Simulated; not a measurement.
# Quasiparticle gap of SnTe (puckered monolayer (GeS type)), part 2 of 2

Wanted: the fundamental gap of SnTe (puckered monolayer (GeS type)) with a many-body correction, and what it costs.

HSE06, then G0W0 on it, plane waves, PAW. Known limits of the many-body steps: not at the basis limit; coarse mesh for a sheet; no spin-orbit coupling.

So far. Step 2 (HSE06 levels on the mesh and at the corners of the zone): The gap is direct, at (0.400, 0.000, 0.000).

In doubt: masses and optical values from hybrid runs of this build are listed as unsure, which bears on the screening that GW takes from such a start.

### Step 3. The quasiparticle correction

Now the one-shot GW correction: screening in the RPA, then the self-energy of the levels asked for.

This step: G0W0 on HSE06, plane waves, PAW.

input.yaml

```yaml
crystal:
  lattice:
    - [4.5594486497, 0.0, 0.0]
    - [0.0, 4.5616783254, 0.0]
    - [0.0, 0.0, 29.5]
  atoms:
    - { symbol: Sn, position: [0.0553144511, 0.0, 0.5452180727] }
    - { symbol: Te, position: [0.5446855489, 0.5, 0.5535172982] }
    - { symbol: Sn, position: [0.5553144511, 0.5, 0.4547819273] }
    - { symbol: Te, position: [0.0446855489, 0.0, 0.4464827018] }
  periodic: [true, true, false]
kpoints:
  mp_grid: { grid: [6, 6, 1] }
hamiltonian:
  xc: hse06
scf:
  occupations: { method: fixed }
gw:
  n_empty_bands: 747
  ecut_chi: 66.0
  qp_bands: [v2, c2]
  qp_kpoints: band_edges
  screening: { model: contour_deformation }
```

Run with:

```sh
$ dft run input.yaml --threads 3 --pin off --max-ram 92160MiB --backend cuda --events-out ev --progress --plain --runs-dir out --devices 1 --max-vram 13GiB
```

Numbers of over 12 decimals in the logs are rounded to 6 here.

Output:

```text
GPUs: using 1 of 1 available (devices: 1).
[...]
GPU FFT provider: cuFFT
GPU libraries: cuBLAS 13.8.2, cuFFT 12.4.0, cuSOLVER 12.3.4
Crystal: 4 atoms, lattice volume = 613.563 Å³
Basis set: ecut = 420 eV, 11979 PW (Γ)
Bands: 36, of which v1, the nominal top of the filled ones, is band 30 counted from 1 (29 counted from 0)
Symmetry: 4 space group operations
[...]
k-points: 16 of 36 (time reversal used)
[...]
GPU buffer pool allocated for 204800 grid points (all kernels)
[...]
SCF iter   1: F=—  HF=-26009.243642 eV  |F-HF|=—  |Δ(HF+E_count)|=         —  Δρ=6.88e-4  dr2=2.73e-2  ethr=1.77e-3  ⟨swp⟩=9.6  Hψ=2523  notcnv=0
[...]
SCF iter   4: F=-26009.240615 eV  HF=-26009.240577 eV  |F-HF|=3.77e-5  |Δ(HF+E_count)|=   2.38e-4  Δρ=9.03e-5  dr2=8.89e-5  ethr=1.14e-6  ⟨swp⟩=4.5  Hψ=1517  notcnv=0  defer=3
SCF 1 stopped early in 4 iterations: F = -26009.240615 eV  dr2 = 8.89e-5
[...]
GPU FFT provider: cuFFT
GPU libraries: cuBLAS 13.8.2, cuFFT 12.4.0, cuSOLVER 12.3.4
[...]
GPU buffer pool allocated for 204800 grid points (all kernels)
[...]
Frozen-core exchange: fock
SCF iter   1: F=—  HF=-26026.219242 eV  |F-HF|=—  |Δ(HF+E_count)|=         —  Δρ=2.08e-3  dr2=3.20e-2  ethr=1.48e-6  ⟨swp⟩=11.1  Hψ=3145  notcnv=0
[...]
SCF iter   7: F=-26026.219619 eV  HF=-26026.219619 eV  |F-HF|=5.38e-7  |Δ(HF+E_count)|=   7.41e-6  Δρ=1.00e-5  dr2=1.64e-6  ethr=4.69e-8  ⟨swp⟩=4.0  Hψ=1494  notcnv=0
SCF 2 stopped early in 7 iterations: F = -26026.219619 eV  dr2 = 1.64e-6
[...]
hybrid outer 1: dexx = +1.185e-2 eV, tail = 1.78e-4 eV
GPU FFT provider: cuFFT
GPU libraries: cuBLAS 13.8.2, cuFFT 12.4.0, cuSOLVER 12.3.4
GPU buffer pool allocated for 204800 grid points (all kernels)
[...]
Frozen-core exchange: fock
SCF iter   1: F=—  HF=-26026.219283 eV  |F-HF|=—  |Δ(HF+E_count)|=         —  Δρ=1.36e-5  dr2=1.73e-6  ethr=1.48e-6  ⟨swp⟩=3.3  Hψ=1324  notcnv=0
[...]
SCF iter   3: F=-26026.219286 eV  HF=-26026.219286 eV  |F-HF|=4.75e-9  |Δ(HF+E_count)|=   1.71e-7  Δρ=3.40e-6  dr2=4.35e-8  ethr=4.57e-11  ⟨swp⟩=4.1  Hψ=3278  notcnv=0  defer=1
SCF 3 converged in 3 iterations: F = -26026.219286 eV  dr2 = 4.35e-8
[...]
NSCF: frozen V_eff on 16 k-points
Exchange-term sweep: 0 of 16 (spin, k) points
Exchange-term sweep: 1 of 16 (spin, k) points, by pair densities for want of memory
Exchange-term sweep: 2 of 16 (spin, k) points, by pair densities for want of memory
Exchange-term sweep: 3 of 16 (spin, k) points, by pair densities for want of memory
Exchange-term sweep: 4 of 16 (spin, k) points, by pair densities for want of memory
Exchange-term sweep: 5 of 16 (spin, k) points, by pair densities for want of memory
Exchange-term sweep: 6 of 16 (spin, k) points, by pair densities for want of memory
Exchange-term sweep: 7 of 16 (spin, k) points, by pair densities for want of memory
Exchange-term sweep: 8 of 16 (spin, k) points, by pair densities for want of memory
Exchange-term sweep: 9 of 16 (spin, k) points, by pair densities for want of memory
Exchange-term sweep: 10 of 16 (spin, k) points, by pair densities for want of memory
Exchange-term sweep: 11 of 16 (spin, k) points, by pair densities for want of memory
Exchange-term sweep: 12 of 16 (spin, k) points, by pair densities for want of memory
Exchange-term sweep: 13 of 16 (spin, k) points, by pair densities for want of memory
Exchange-term sweep: 14 of 16 (spin, k) points, by pair densities for want of memory
Exchange-term sweep: 15 of 16 (spin, k) points, by pair densities for want of memory
Exchange-term sweep: 16 of 16 (spin, k) points, by pair densities for want of memory
G₀W₀ screening: q 1/16
[... further progress lines ...]
[...]
Free energy (F): -26026.219286 eV
Frozen-core exchange: fock
[...]
Internal energy: -26026.219286 eV  (E = F + TS)
E sigma→0 (E₀):  -26026.219286 eV
Fermi energy:    -4.607341 eV
[...]
--- Band table (eV; the first three rows and the last of 16) ---
  k-point 0: bands = [... 26 lower, -7.7648, -6.5099, -6.4961, -5.6214, -2.5537, -1.0782]
  k-point 1: bands = [... 26 lower, -7.3022, -6.3152, -5.7416, -5.7031, -2.6154, -1.2886]
  k-point 2: bands = [... 26 lower, -6.7355, -5.9286, -5.7235, -4.6092, -2.8970, -2.7262]
  k-point 15: bands = [... 26 lower, -8.1775, -8.1775, -6.5873, -6.5873, -1.0874, -1.0874]
  the weakly bound empty levels are not read free of the cell's end (exact_exchange)
  guard bands above this table: 4 of the run's 36 bands. The solve was not asked for them (output.publish_guard_bands: true or output.eigenvalues: true publishes all)
--- G₀W₀: contour deformation, 6 samples at zero and on the imaginary axis and 1 off it, 36 q-points, 747 empty bands' worth ---
  eigenvalues of the whole cell's RPA ε∞ on this k-mesh (on a slab, of 1 + 4πα/V) = 1.1847, 6.7791, 6.8070; static W/v taken at q = 0 is 0.360486
  bands read: the sum over 777 bands ends inside a degenerate multiplet in 7 slots, whose members it reads at an even weight; the widest, k=3: bands 777 to 778 (counted from 1) at 1/2 each
  gw.qp_kpoints: band_edges: 10 of 16 stored k-points solved, in 1 pass; an edge of the gap read off the rows below is read off those points alone
    valence top: of the k-points left out ik 13 came nearest to being solved in a further pass, in band 29 (counted from 1, as in the quasiparticle table): it holds the edge there only if its correction is more favourable than any solved in that band by at least 0.981 eV; those differ by 0.107 eV
    conduction bottom: of the k-points left out ik 13 came nearest to being solved in a further pass, in band 32 (counted from 1, as in the quasiparticle table): it holds the edge there only if its correction is more favourable than any solved in that band by at least 0.634 eV; those differ by 0.191 eV
    ik  band        ε_KS         Σx   Σc(E_QP)       V_xc       Z   E_QP_lin       E_QP  E_QP is
     0    29     -6.4961   -14.9334     1.6136   -13.3194  0.7044    -6.4964    -6.4964  root
     0    30     -5.6214   -14.9924     1.2864   -13.6226  0.7162    -5.7050    -5.7047  root
     0    31     -2.5537    -5.6978    -3.1017    -8.8204  0.7400    -2.5327    -2.5328  root
     0    32     -1.0782    -4.8749    -3.5810    -8.3977  0.7415    -1.1363    -1.1365  root
     1    29     -5.7416   -14.6364     0.9673   -13.6267  0.7096    -5.7840    -5.7839  root
     1    30     -5.7031   -14.9535     1.2629   -13.6064  0.7145    -5.7876    -5.7874  root
     1    31     -2.6154    -5.5705    -3.1141    -8.7057  0.7416    -2.5942    -2.5943  root
     1    32     -1.2886    -8.0191    -3.6834   -11.7676  0.7258    -1.2240    -1.2234  root
     2    29     -5.7235   -13.8751     0.7542   -13.0226  0.7138    -5.8222    -5.8218  root
     2    30     -4.6092   -14.2724     0.2508   -13.9502  0.7324    -4.6807    -4.6805  root
     2    31     -2.8970    -8.1973    -3.0142   -11.3274  0.7371    -2.7806    -2.7811  root
     2    32     -2.7262    -8.1562    -3.0496   -11.3157  0.7312    -2.6159    -2.6164  root
     3    29     -4.7774   -13.2739     0.0380   -13.1288  0.7340    -4.8848    -4.8844  root
     3    30     -4.7774   -13.2739     0.0380   -13.1288  0.7340    -4.8848    -4.8844  root
     3    31     -2.9766    -8.5267    -2.8456   -11.5043  0.7335    -2.8440    -2.8445  root
     3    32     -2.9766    -8.5267    -2.8456   -11.5043  0.7335    -2.8440    -2.8445  root
     4    29     -5.7372   -14.6362     0.9677   -13.6264  0.7096    -5.7794    -5.7793  root
     4    30     -5.7038   -14.9535     1.2630   -13.6063  0.7145    -5.7883    -5.7881  root
     4    31     -2.6138    -5.5701    -3.1141    -8.7053  0.7416    -2.5928    -2.5928  root
     4    32     -1.2814    -7.9601    -3.6975   -11.7233  0.7373    -1.2158    -1.2156  root
     5    29     -5.4856   -14.5909     0.8937   -13.6200  0.7181    -5.5631    -5.5628  root
     5    30     -4.9169   -14.9691     0.6753   -14.2510  0.7271    -4.9598    -4.9597  root
     5    31     -2.8208    -8.1134    -3.0935   -11.3228  0.7333    -2.7046    -2.7050  root
     5    32     -2.5796    -5.6573    -3.1441    -8.8295  0.7413    -2.5515    -2.5515  root
     6    29     -5.6980   -13.5829     0.6212   -12.8673  0.7177    -5.7929    -5.7925  root
     6    30     -4.8707   -14.7293     0.6143   -14.0507  0.7284    -4.9351    -4.9349  root
     6    31     -3.0402    -8.2054    -2.9976   -11.3293  0.7358    -2.9134    -2.9139  root
     6    32     -2.2932    -5.7807    -3.1508    -8.9697  0.7376    -2.2549    -2.2550  root
     8    29     -5.7271   -13.8726     0.7534   -13.0211  0.7137    -5.8256    -5.8252  root
     8    30     -4.6073   -14.2705     0.2464   -13.9534  0.7324    -4.6782    -4.6780  root
     8    31     -2.9105    -8.2072    -3.0060   -11.3288  0.7372    -2.7945    -2.7950  root
     8    32     -2.7310    -8.1552    -3.0467   -11.3120  0.7312    -2.6205    -2.6209  root
     9    29     -5.6944   -13.5810     0.6196   -12.8671  0.7178    -5.7891    -5.7888  root
     9    30     -4.8700   -14.7299     0.6129   -14.0529  0.7284    -4.9342    -4.9340  root
     9    31     -3.0482    -8.2052    -2.9948   -11.3263  0.7358    -2.9215    -2.9221  root
     9    32     -2.2911    -5.7779    -3.1510    -8.9670  0.7376    -2.2529    -2.2530  root
    12    29     -4.7803   -13.2614     0.0303   -13.1245  0.7340    -4.8872    -4.8869  root
    12    30     -4.7803   -13.2614     0.0303   -13.1245  0.7340    -4.8872    -4.8869  root
    12    31     -2.9778    -8.4920    -2.8551   -11.4796  0.7332    -2.8447    -2.8453  root
    12    32     -2.9778    -8.4920    -2.8551   -11.4796  0.7332    -2.8447    -2.8453  root
```

It took 6.9 min on 1 × NVIDIA H100 80GB HBM3 (shared by 6 runs) with 3 threads of AMD EPYC 7R13 (Zen 3), shared host; peak memory 7.3 GiB; 9.9 min of CPU time.

Numbers from this step:

| Property | Result |
| --- | --- |
| bands summed | 777 |
| plane waves in the screening matrix | 731 |
| q-points in the mesh | 36 |
| G0W0 gap on the mesh | 1.756 eV |
| k of the valence top | 0.3333, 0, 0 |
| k of the conduction bottom | 0.3333, 0.1667, 0 |
| starting gap on the mesh | 1.559 eV |
| Z at the valence top | 0.7324 |
| Z at the conduction bottom | 0.7358 |
| least direct G0W0 gap on the computed points | 1.883 eV |

The gap on the mesh goes from 1.56 eV to 1.76 eV, a correction of +0.20 eV. Between the two edge states, bare exchange in place of the xc potential would open the gap by 3.44 eV, and correlation takes back 3.24 eV. The start differs from the 1.03 eV found before because this mesh misses an edge.

Limits: finite bands, cutoff and mesh; coarse mesh for a sheet; no spin-orbit coupling. v1 is the top filled band, c1 the lowest empty one. The levels before and after the correction (eV, zero at the valence-band top of each column):

|  | conduction bottom | valence top |
| --- | --- | --- |
| HSE06 | 1.56 | 0.00 |
| G0W0 | 1.76 | 0.00 |

|  | level | occupation | energy (eV) |
| --- | --- | --- | --- |
| HSE06 | (0.333 0 0) v2 | 2 | -1.120 |
| HSE06 | (0.333 0 0) v1 | 2 | 0.000 |
| HSE06 | (0.333 0 0) c1 | 0 | 1.697 |
| HSE06 | (0.333 0 0) c2 | 0 | 1.876 |
| HSE06 | (0.333 0.167 0) v2 | 2 | -1.087 |
| HSE06 | (0.333 0.167 0) v1 | 2 | -0.263 |
| HSE06 | (0.333 0.167 0) c1 | 0 | 1.559 |
| HSE06 | (0.333 0.167 0) c2 | 0 | 2.316 |
| G0W0 | (0.333 0 0) v2 | 2 | -1.147 |
| G0W0 | (0.333 0 0) v1 | 2 | 0.000 |
| G0W0 | (0.333 0 0) c1 | 0 | 1.883 |
| G0W0 | (0.333 0 0) c2 | 0 | 2.057 |
| G0W0 | (0.333 0.167 0) v2 | 2 | -1.111 |
| G0W0 | (0.333 0.167 0) v1 | 2 | -0.256 |
| G0W0 | (0.333 0.167 0) c1 | 0 | 1.756 |
| G0W0 | (0.333 0.167 0) c2 | 0 | 2.425 |

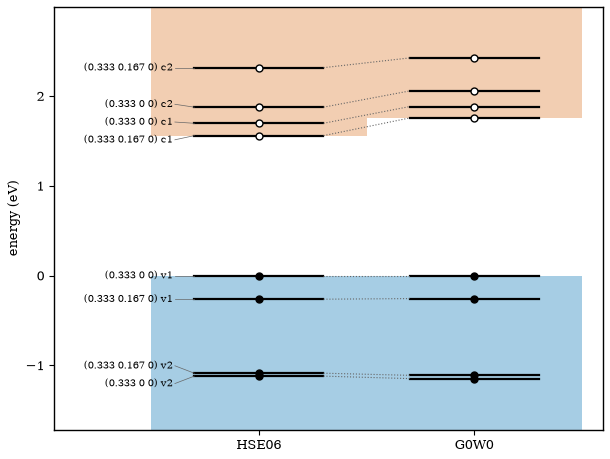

Levels before and after the correction. Shaded: valence and conduction bands. Filled marks are occupied levels, open marks empty ones.

How the two edges are built up, in eV (the quasiparticle level is the starting level plus Σx plus Σc less Vxc):

| run | edge | start | Σx | Σc | Vxc | Z | QP |
| --- | --- | --- | --- | --- | --- | --- | --- |
| G0W0 | valence top | -4.61 | -14.27 | 0.25 | -13.95 | 0.73 | -4.68 |
| G0W0 | conduction bottom | -3.05 | -8.21 | -2.99 | -11.33 | 0.74 | -2.92 |

For a hybrid start, Vxc holds its share of exact exchange.

### Step 4. What came out

| Property | Result |
| --- | --- |
| HSE06 gap | 1.03 eV, direct |
| G0W0 gap on the mesh | 1.76 eV, from k = (0.333, 0.000, 0.000) to k = (0.333, 0.167, 0.000) |
| GW settings | 6×6×1 mesh, 747 empty bands, screening to 66 eV |
| known limits | not at the basis limit; coarse mesh for a sheet; no spin-orbit coupling |

The starting gap on the GW mesh lies 0.53 eV above that of the first step, which used other files or more points, so the gap over the zone is lower by roughly that much. The correction moves the gap on the mesh from 1.56 eV to 1.76 eV (+0.20 eV): the valence edge shifts by −0.07 eV and the conduction edge by +0.13 eV on the run's own scale; in a sheet such absolute shifts are far from their band limit. Z is 0.73 and 0.74 at the edges, as usual for well-defined quasiparticles. The GW step took 6.9 min, about 15 times the 28 s of the HSE06 step. Bands and cutoff are finite, so the gap is not at the basis limit. The miss can reach some tenths of an eV and take either sign; the mesh is an error of its own. Against experiment, by G0W0@HSE06: the gap of 1.76 eV lies +0.09 eV from the measured 1.67 eV (electronic, 1.8 K, on graphene on 6H-SiC(0001), 2021). The computed sheet is free-standing; a substrate or cover screens it further and lowers both gap and binding, while the exciton line moves little. The calculation has static nuclei and no excitons; a measured gap holds zero-point and thermal motion, which mostly lowers it. With atoms this heavy the missing spin-orbit coupling can matter too. The mesh in the plane is coarse for a sheet; gap and any exciton binding can still move on denser ones.

[Paths, hosts, dates, memory and timing lines, banners, echoed tables and standing remarks are left out of the program output.]

[Logs are printed without paths, hosts, clocks, repeated set-up lines and the standing remarks that a program may print on its own settings, such as how far it seeks lower states.]

[Runs of the session that timed out or met a known fault of the program may be left out.]

[Cells called generated may have been cut or substituted from an entry of the Crystallography Open Database or the Materials Project.]

[Hosts, paths, dates, database ids (printed as entryN), source tags and the programs' standing remarks are cut or masked in the printed files.]
